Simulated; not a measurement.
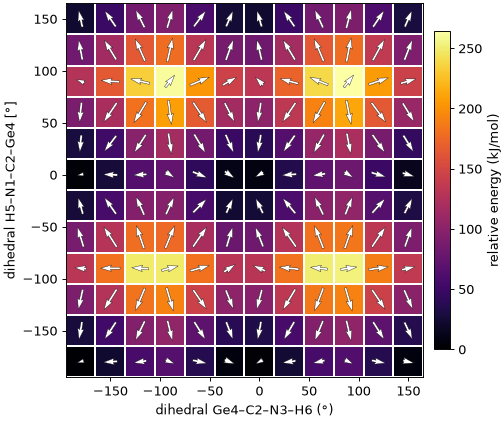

Energy landscape of CH₆GeN₂, SMILES N=[C](N)[GeH3]. 
- The first coordinate is: dihedral Ge4–C2–N3–H6; the second: dihedral H5–N1–C2–Ge4.
- Nothing is relaxed (all other coordinates rigid).
- The grid has 12 × 12 points.
- Points are written as (first, second).
- All energies are given in kJ/mol relative to the lowest grid point.
- Energies and slopes of some neighbouring points disagree (a jump in structure or state, or too coarse a mesh). The dihedral twists a double bond; near 90° a spin-restricted reference is unreliable.
- All numbers below come from RKS PBE0-D4/def2-TZVP.

The picture shows one coloured cell a grid point, arrows along the force (downhill), their lengths compressed. 

Describe this landscape.

The lowest grid point is at (−180°, −180°). Some other grid points that lie below all their computed neighbours, which need not make them true minima: (0°, −180°) (2.3 kJ/mol higher); (−180°, 0°) (3.6 kJ/mol higher); (0°, 0°) (8 kJ/mol higher). The highest grid point, (90°, 90°), lies 264 kJ/mol above the lowest.

Grid values (kJ/mol):

```tsv
dihedral H5–N1–C2–Ge4 ↓, dihedral Ge4–C2–N3–H6 →	−180	−150	−120	−90	−60	−30	0	30	60	90	120	150
150	23	48	86	93	58	25	22	48	84	91	60	28
120	83	115	165	177	132	88	82	116	165	178	136	92
90	127	165	234	262	204	145	132	172	239	264	206	144
60	89	120	181	208	166	115	101	134	191	212	165	108
30	28	52	98	116	85	47	38	64	107	122	87	44
0	4	27	65	74	42	11	8	35	72	80	49	14
−30	27	56	95	97	56	23	25	59	99	103	66	31
−60	88	128	179	176	121	79	82	127	181	184	133	90
−90	132	181	248	248	181	130	131	182	251	253	188	136
−120	91	128	182	191	144	102	97	134	185	191	144	99
−150	27	53	94	104	71	38	33	58	95	102	71	36
−180	0	23	58	66	36	7	2	25	56	63	36	7
```

Each point was launched as `dft run input.yaml --threads 1 --pin off --max-ram 2560MiB --backend cpu --events-out ev --progress --plain --runs-dir out`. The whole map (144 points run) took 24 min on 1 thread of Arm Neoverse V2 (shared host).
